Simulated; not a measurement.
## Single-point calculation, with input and output: RaH3

RaH3 (I4mm, 4 atoms in the cell), computed with DFT PBEsol, scalar-relativistic, plane waves, PAW, no spin polarisation.

The structure was built on a prototype by a generator; it need not be a known phase. It belongs to a series of runs on one base structure; here: atom 1 (Ra) moved 0.08 A along y. Figures and captions count atoms from 1; the log counts them from 0 in places.

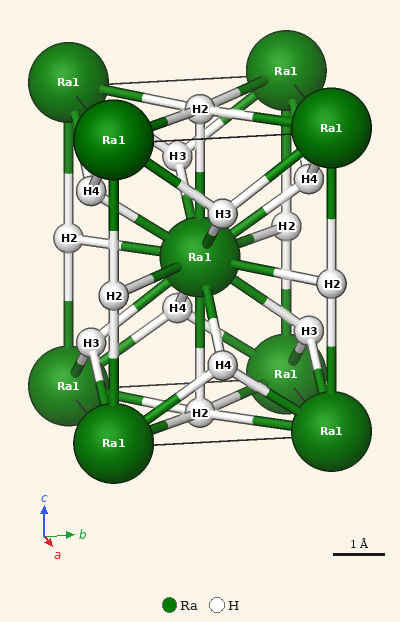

Figure 1. The structure as given in the input (ball-and-stick view of the cell 2 times as large as that of the calculation, set on its symmetry axes, seen slightly off an axis; atoms are numbered from 1 in the order of the input).

Results in brief

```tsv
quantity	value
outcome	converged
space group (tolerance 0.01 Å)	I4mm (107)
electrons treated	23
free energy	−15231.9577 eV
Fermi energy	6.732 eV
gap on the k-point mesh	none (metallic)
pressure	0.04 GPa
largest force (length of the vector)	0.357 eV/Å
hardware	4 threads of Arm Neoverse N1, 98 GiB of memory available, shared host
wall time	12 s (CPU time 45 s)
peak memory	0.61 GiB
```

Remarks

Spin–orbit coupling is left out, which matters for Ra.

Input
```yaml
crystal:
  lattice:
    - [0.0, 3.0859287433, 3.0859287433]
    - [3.0859287433, 0.0, 3.0859287433]
    - [3.0859287433, 3.0859287433, 0.0]
  atoms:
    - { symbol: Ra, position: [0.0129620621, -0.0129620621, 0.0129620621] }
    - { symbol: H, position: [0.5, 0.5, 0.5] }
    - { symbol: H, position: [0.25, 0.25, 0.25] }
    - { symbol: H, position: [0.75, 0.75, 0.75] }
basis:
  ecutwfc: 600
  ecutrho_ratio: 5
kpoints:
  mp_grid: { grid: [10, 10, 10] }
hamiltonian:
  xc: pbesol
scf:
  occupations: { method: gaussian, width: 0.05 }
output:
  forces: true
  stress: true
  eigenvalues: true
  write_density: true
  write_potential: true
  elf: true
  volumetric_format: npy
```

Command:
```bash
dft run input.yaml --threads 4 --pin off --max-ram 4096MiB --backend cpu --events-out ev --progress --plain --runs-dir out
```

What the program printed
```
Engine: dft, aarch64-unknown-linux-gnu
Pseudopotentials: kind: paw
Pseudopotential: Ra, paw, valence charge 20, recommended cutoff 540 eV (normal), Ra.paw
Pseudopotential: H, paw, valence charge 1, recommended cutoff 420 eV (normal), H.paw
Functional definition: PBEsol
  exchange = pbesol_x
  correlation = pbesol_c
Crystal: 4 atoms, lattice volume = 58.774 Å³
Basis set: ecut = 600 eV, 1917 PW (Γ), exchange–correlation on 80×80×80 points (8 copies of the dense FFT grid, shifted against one another)
Bands: 16, of which v1, the nominal top of the filled ones, is band 12 counted from 1 (11 counted from 0)
Symmetry: 8 space group operations
Space group: I4mm (ITA 107), of the structure as read, at distance tolerance 3.9e-5 Å
k-points: 102 of 1000 (time reversal used)
Non-local potential: Ra, projectors of the file, l = 0: 3, l = 1: 3, l = 2: 3, l = 3: 3
Non-local potential: H, projectors of the file, l = 0: 2, l = 1: 1
PAW form: soft (Blöchl's): semilocal exchange-correlation on the pseudo side does not see the compensation charge
PAW frozen core: Ra, regenerated for the run's functional, and the local potential with it (the file was generated under x = pbe(κ = 0.804, μ = 0.2195149727645171), c = pbe(β = 0.06672455060314922))
PAW one-centre angular grid: Ra, 590 points (default); XC on 64 Gauss nodes
PAW one-centre angular grid: H, 110 points (default); XC on 64 Gauss nodes
Initial density: superposition of atomic densities (chi_scale 0.1, normalization cell, long waves kept (reshape's long-wave potential 0.00 eV rms))
Initial wavefunctions: pseudopotential atomic-orbital guess
Functional: x = pbesol(κ = 0.804, μ = 0.12345679012345678), c = pbesol(β = 0.046)
SCF iter   1: F=—  HF=-15232.331058 eV  |F-HF|=—  |Δ(HF+E_count)|=         —  Δρ=4.49e-2  dr2=1.16e0  ethr=3.10e-3  ⟨swp⟩=6.6  Hψ=10138  notcnv=0
preconditioner: auto → Kerker (q_TF=auto, 2.333 Å⁻¹)  [metal: Δε(μ)=0.003 eV  Ē_g=11.284 eV  σ=0.050 eV  W_gap=0.03  n_scr=14 (ndim 8)  ℏωp=16.1 eV  f_vac=0.000  D(μ)=2.10/eV (n_scr^D=14)]
SCF iter   2: F=—  HF=-15232.070834 eV  |F-HF|=—  |Δ(HF+E_count)|=   2.60e-1  Δρ=2.37e-2  dr2=3.89e-1  ethr=3.10e-3  ⟨swp⟩=2.2  Hψ=2872  notcnv=0  defer=40
preconditioner: auto → none  [insulator: Δε(μ)=0.050 eV  Ē_g=11.323 eV  σ=0.050 eV  W_gap=0.52  n_scr=14 (ndim 8)  ℏωp=16.1 eV  f_vac=0.000  D(μ)=1.65/eV (n_scr^D=14)  ε∞_Penn≈3.0]
SCF iter   3: F=—  HF=-15231.957620 eV  |F-HF|=—  |Δ(HF+E_count)|=   1.13e-1  Δρ=2.43e-3  dr2=2.45e-3  ethr=1.69e-3  ⟨swp⟩=4.0  Hψ=3039  notcnv=0  defer=40
SCF iter   4: F=—  HF=-15231.957668 eV  |F-HF|=—  |Δ(HF+E_count)|=   4.78e-5  Δρ=5.41e-4  dr2=7.99e-5  ethr=1.07e-5  ⟨swp⟩=2.1  Hψ=2721  notcnv=0  defer=34
SCF iter   5: F=—  HF=-15231.957728 eV  |F-HF|=—  |Δ(HF+E_count)|=   6.01e-5  Δρ=1.85e-4  dr2=1.36e-5  ethr=3.48e-7  ⟨swp⟩=2.0  Hψ=2753  notcnv=0  defer=34
SCF iter   6: F=—  HF=-15231.957729 eV  |F-HF|=—  |Δ(HF+E_count)|=   8.37e-7  Δρ=6.91e-5  dr2=1.94e-6  ethr=5.91e-8  ⟨swp⟩=2.0  Hψ=2647  notcnv=0  defer=34
SCF iter   7: F=-15231.957729 eV  HF=-15231.957729 eV  |F-HF|=1.59e-8  |Δ(HF+E_count)|=   1.70e-7  Δρ=1.25e-5  dr2=3.13e-8  ethr=4.35e-10  ⟨swp⟩=10.6  Hψ=13956  notcnv=0
SCF 1 converged in 7 iterations: F = -15231.957729 eV  dr2 = 3.13e-8
  greatest PAW one-centre occupation: 0.994 electrons in one spin orbital (limit 2), on the Ra atom at site 0 (counted from 0), in its partial waves of l = 2
```

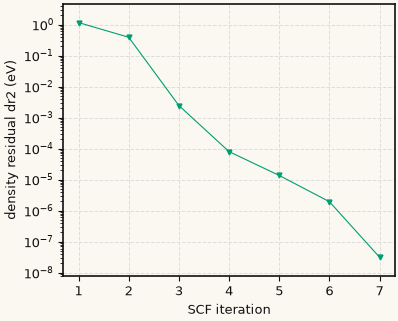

Figure 2. Convergence of the self-consistent field: density residual dr2 against the SCF iteration. The residual falls at every step.

```
SCF converged after 7 iterations
Free energy (F): -15231.957729 eV
Harris-Foulkes:  -15231.957729 eV  (|F-HF|=1.59e-8)
Internal energy: -15231.955495 eV  (E = F + TS)
E sigma→0 (E₀):  -15231.956612 eV
Entropy (-TS):   -0.002234 eV (-0.559 meV/atom)
Fermi energy:    6.731826 eV
--- Per-component energies (eV) ---
  E_band       = -574.113690
  E_kinetic    = 363.520317
  E_local      = -3063.020258  (includes V_loc(G=0)·N_el)
  E_nonlocal   = 492.294826
  E_hartree    = 1143.073678
  E_xc         = -619.609099
  E_vxc        = -229.169794  (∫ρ·V_xc dr)
  E_paw        = -11261.209683  (= ΣΔE_a)
  E_vpaw       = -423.886401  (= ΣTr[D̂ρ^β])
  E_aug_tail   = 0.000250  (compensation charges beyond the density's cutoff)
  E_ewald      = -2287.223739
  E_core_change = 0.218214  (= ΣΔE_core)
  E_smearing   = -0.002234  (= −TS)
  E_closure    = 0.000000  (closes the sum)
  Σ components = -15231.957729   (vs F -15231.957729, Δ=0.00e0)
--- Forces (eV/Å), atoms counted from 1 ---
  atom   1  Ra    -0.00000000    -0.35705464     0.00000000
  atom   2  H     -0.00000000     0.08594539     0.00000000
  atom   3  H      0.00000000     0.13558791     0.00000000
  atom   4  H      0.00000000     0.13558791     0.00000000
  max |Σ_I F_I| component: 6.66e-5 eV/Å
--- Stress (GPa, compression-positive) ---
        0.044609       0.000000       0.000000
        0.000000       0.032897       0.000000
        0.000000       0.000000       0.044609
  P = ⅓ Tr σ = 0.0407 GPa (0.407 kbar)
--- Band table (eV; the first three rows and the last of 102) ---
  k-point 0: bands = ["-54.4803", "-54.4802", "-54.4746", "-54.4746", "-54.4744", "-20.6459", "-2.0334", "-2.0314", "-2.0314", "2.3374", "6.6778", "8.6686", "11.2708", "11.2708", "11.2868", "13.9535"]
  k-point 1: bands = ["-54.4803", "-54.4802", "-54.4746", "-54.4746", "-54.4744", "-20.6397", "-2.2143", "-2.0459", "-2.0450", "2.6229", "6.4858", "8.4685", "11.3461", "11.3609", "11.7281", "13.4368"]
  k-point 2: bands = ["-54.4803", "-54.4802", "-54.4746", "-54.4746", "-54.4744", "-20.6235", "-2.6181", "-2.0811", "-2.0799", "3.2943", "6.1436", "7.9881", "11.4727", "11.4749", "12.8132", "13.0856"]
  k-point 101: bands = ["-54.4803", "-54.4802", "-54.4745", "-54.4744", "-54.4744", "-20.5595", "-3.3319", "-2.4221", "-2.4221", "4.7696", "4.9059", "7.1629", "14.1178", "14.1178", "14.1509", "15.9477"]
```

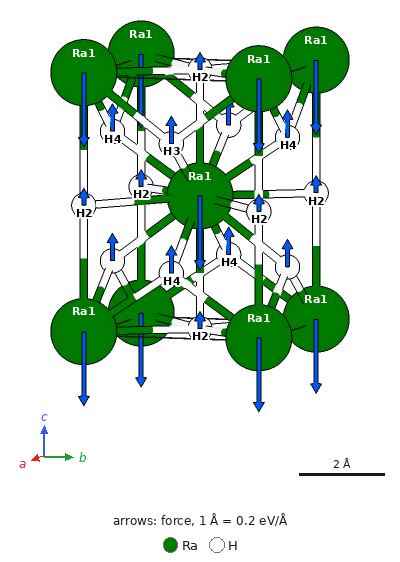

Figure 3. Forces on the atoms as blue arrows (ball-and-stick view of the cell 2 times as large as that of the calculation, set on its symmetry axes, seen slightly off an axis; atoms are numbered from 1 in the order of the input). The largest act on Ra1 (0.36 eV/Å); H3, H4 (0.14 eV/Å). The geometry is not a stationary point of this energy.

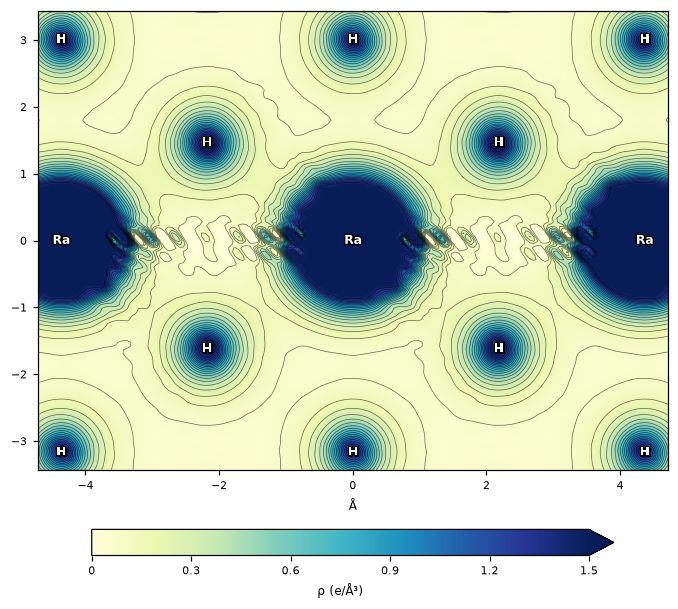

Figure 4. Valence pseudo-density on the (010) plane of the conventional cell. The section cuts through Ra and H sites. Ra–H (2.63 Å): ρ is about 0.31 e/Å³ halfway, with its minimum of 0.16 e/Å³ about 1.6 Å from Ra. Ra–H (2.72 Å): ρ at the midpoint is about 0.26 e/Å³, with its minimum of 0.15 e/Å³ about 1.7 Å from Ra. Ra–H (3.01 Å): ρ is about 0.14 e/Å³ halfway, with its minimum of 0.08 e/Å³ about 1.8 Å from Ra. The density dies away to nearly zero in the voids. The plotted fields are those of the smooth pseudo-waves, so they aren't physical inside the PAW spheres.

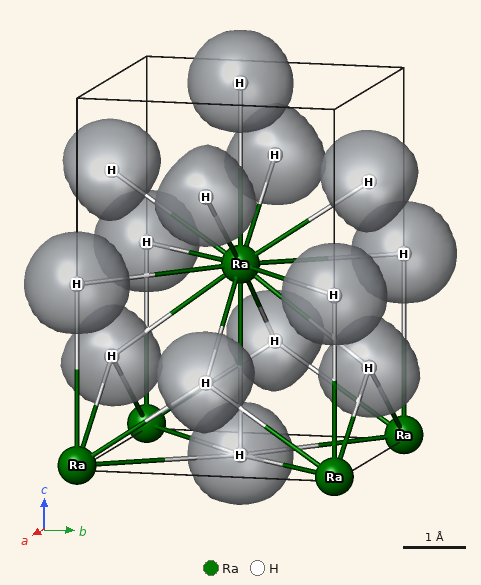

Figure 5. Isosurface of the electron localisation function at 0.8 (grey), seen slightly off an axis. Only the valence region is drawn (cores and ρ < 0.01 e/Å³ removed). Sticks mark near contacts. The outline is the cell set on symmetry axes. Along the contacts the grid gives the following. Ra–H (2.63 Å): the ELF climbs to about 1 towards the hydrogen, as it does in any bond to H. Ra–H (2.72 Å): the ELF climbs to about 1 towards the hydrogen.
